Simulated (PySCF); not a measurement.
# C3H7FO2Si: what the fields show

```csv
atom,x (Å),y (Å),z (Å)
F,-0.9805,1.9279,0.4720
C,-1.4713,0.7565,-0.0318
C,-1.1649,-0.4590,0.8361
C,-0.3139,-0.9028,-0.3722
O,1.0159,-1.0233,-0.1619
Si,2.1140,0.1937,-0.3061
O,-0.6962,0.2786,-1.0928
H,-2.5123,0.9579,-0.3136
H,-0.5673,-0.2241,1.7122
H,-2.0092,-1.0895,1.0920
H,-0.6762,-1.8000,-0.8924
H,2.1754,0.6729,-1.6827
H,1.8157,1.2966,0.6071
H,3.2701,-0.5858,0.1120
```

Geometry: GFN2-xTB.

Computed with PySCF 2.14.0, PBE0/pcSseg-1, SCF density, gas phase, non-relativistic.

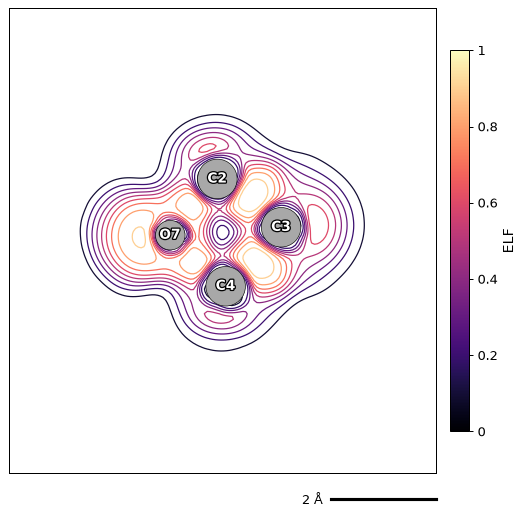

Figure 1. Electron localisation function on the plane of atoms C2, C3 and C4. Grey discs cover the atomic cores.

Question: Describe what can be read from this map.

Answer:
- Atoms in the plane: C and O.
- C–C (1.52 Å): the ELF peaks at about 0.95 between the atoms, as expected for a covalent bond.
- C–O (1.40 Å): the ELF peaks at about 0.90 between the atoms: a polar covalent bond.
- The ELF also peaks beside O7, away from the bonds: lone-pair regions.

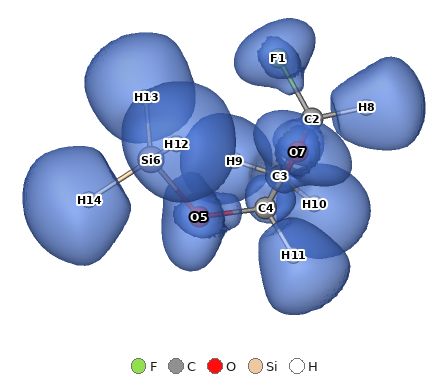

Figure 2. Isosurface of the electron localisation function at 0.75 (blue), seen at a tilt. Core shells and regions of very low density are left out.

Question: What do the ELF domains correspond to?

Answer: The surface consists of two regions between bonded C–C atoms (shared pairs), seven regions around hydrogen nuclei, one region on F in which the atom's valence shell and bonds are merged and two regions on O in which the atom's valence shell and bonds are merged. Along the contacts the grid gives the following. C–O (1.35 Å): the ELF peaks at about 0.90 between the atoms, as expected for a polar covalent bond. C–F (1.37 Å): the ELF peaks at about 0.85 between the atoms (a polar covalent bond).

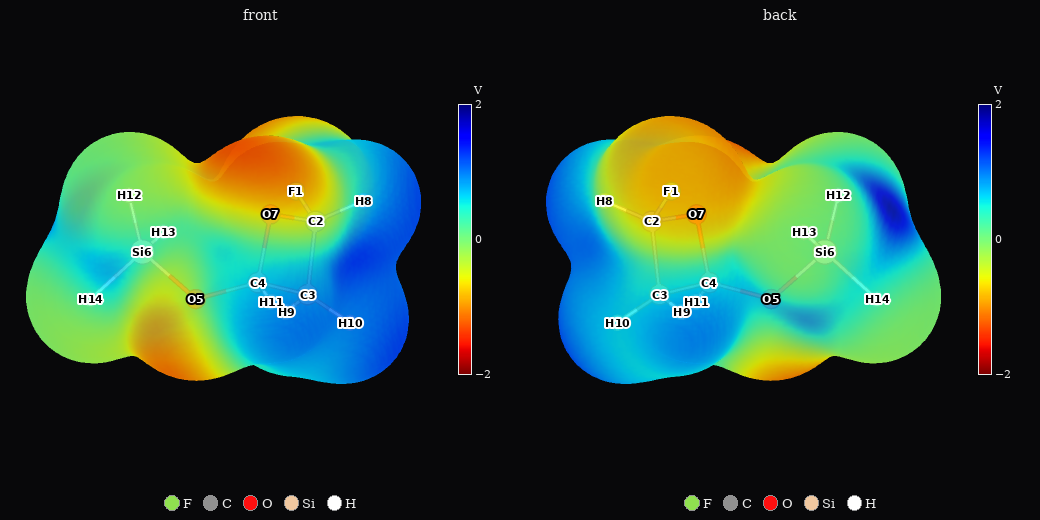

Figure 3. The molecular electrostatic potential painted on the density surface at 0.002 e/bohr³, seen from the front and from behind; red is negative and blue positive.

Question: Which sites attract a positive test charge, and which a negative one?

Answer: A positive charge is drawn to the negative regions and a negative charge to the positive ones. The most negative region (about −1.3 V) lies over O7, the most positive (about +1.6 V) over Si6. O7 is a likely acceptor of a hydrogen bond.

Question: What dipole moment does the calculation give?

Answer: Its dipole moment is 1.96 D.

Run time: the PBE0/pcSseg-1 NMR shielding run behind this (14 atoms in its input) took 24 s of wall time on one thread of Arm Neoverse V2, with a peak memory of 0.73 GiB. The host was shared, so the time is rough.
